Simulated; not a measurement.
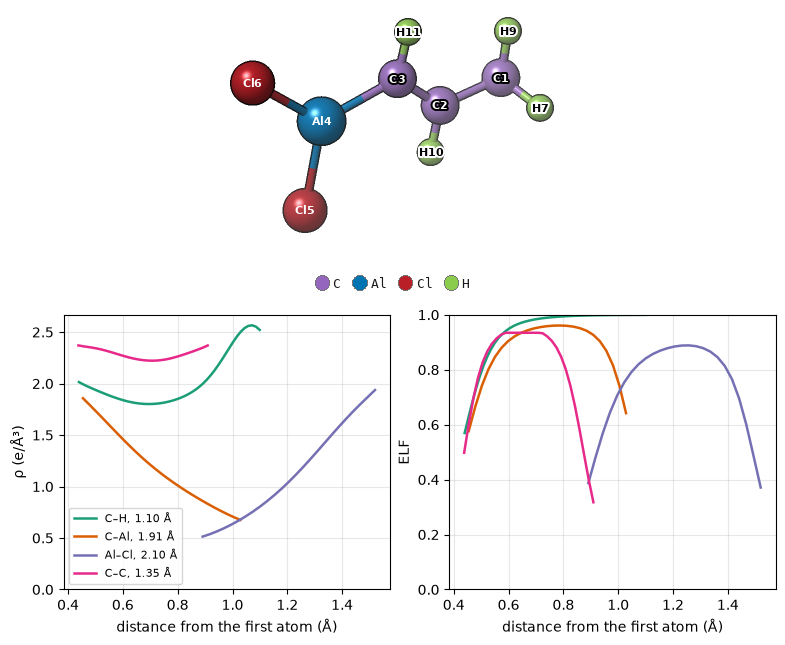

C$_{3}$H$_{5}$AlCl$_{2}$. Total electron density and electron localisation function along straight lines between neighbouring atoms. The curves leave out the atomic cores. The structure is drawn too.

Geometry: PBE0-D4/def2-SVP.

The calculation used an electronic-structure code, isolated molecule in a Gaussian basis; Kohn-Sham density functional theory, functional PBE0.

```yaml
atoms:
  - { symbol: C, position_ang: [-0.6076, 1.6654, 1.4803] }
  - { symbol: C, position_ang: [-1.1412, 0.7430, 0.4381] }
  - { symbol: C, position_ang: [-0.8527, -0.5673, 0.3146] }
  - { symbol: Al, position_ang: [-1.6298, -1.6092, -1.0898] }
  - { symbol: Cl, position_ang: [-2.9466, -0.6929, -2.4468] }
  - { symbol: Cl, position_ang: [-1.2404, -3.6518, -1.3556] }
  - { symbol: H, position_ang: [-0.0716, 2.5093, 1.0142] }
  - { symbol: H, position_ang: [-1.4317, 2.1106, 2.0631] }
  - { symbol: H, position_ang: [0.0762, 1.1541, 2.1727] }
  - { symbol: H, position_ang: [-1.8323, 1.2052, -0.2827] }
  - { symbol: H, position_ang: [-0.1599, -1.0049, 1.0472] }
```

> What can be read from the curves?

C–H (1.10 Å): ρ at the midpoint is about 1.9 e/Å³; the ELF climbs to about 1 towards the hydrogen, as it does in any bond to H (a covalent bond by its length).
C–Al (1.91 Å): ρ at the midpoint is about 0.76 e/Å³; the ELF peaks at about 0.95 between the atoms (a shared but strongly polarised pair).
Al–Cl (2.10 Å): ρ is about 0.71 e/Å³ halfway; the ELF peaks at about 0.90 in the valence shell of Cl, 0.8 Å from its nucleus, and is about 0.80 at the midpoint.
C–C (1.35 Å): the density is about 2.2 e/Å³ at the midpoint; the ELF peaks at about 0.95 between the atoms: localised, covalent bonding.

Time and hardware: the run behind this (11 atoms in its input) took 7.2 s of wall time on 2 threads of Arm Neoverse V1. Launch command: `dft run input.yaml --threads 2 --pin off --max-ram 5220MiB --events-out events.jsonl --progress --plain --runs-dir runs`. The host was shared, so the time is rough. The program was a development build.
